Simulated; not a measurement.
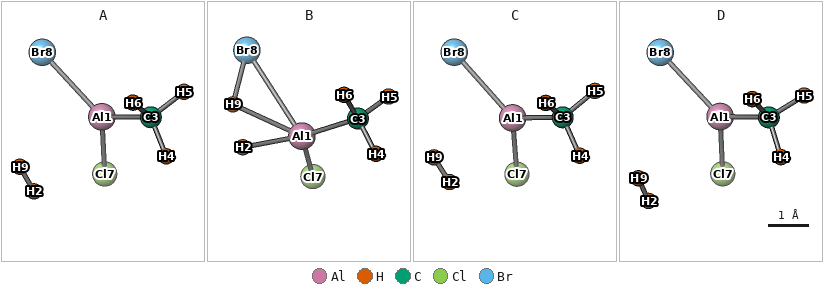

4 geometries from a converged minimum-energy path of CH5AlBrCl, made up at the start of CH₄AlCl and HBr, shuffled. Style: ball-and-stick. Shown at a tilt.

These are results of RHF/def2-SVP, not measurements. Settings: 9 movable images; climbing image; force threshold 0.03 eV/Å; iteration limit 60; starting path through a guess of the saddle point.

> One of them is the converged climbing image. Which?

B. In order along the path, whose images run from 0 to 10: B (image 4, +15.5 kcal/mol), C (image 8, −28.0 kcal/mol), A (image 9, −28.6 kcal/mol), D (image 10, −28.7 kcal/mol). Breaking: Al1–H2 (1.57 → 1.66 at the top → 3.16 Å), Br8–H9 (1.41 → 1.60 at the top → 3.85 Å). Forming: Al1–Br8 (3.23 → 2.66 at the top → 2.26 Å), H2–H9 (3.36 → 1.20 at the top → 0.75 Å).

Limits of the set-up: the start holds two separate molecules, 3.2 Å apart at their closest, whose relative position is a soft coordinate and is computed without a dispersion correction; Hartree-Fock leaves out electron correlation.

Cost: 2.5 min on 2 threads of Arm Neoverse V1 (shared host), peak memory 0.24 GiB.
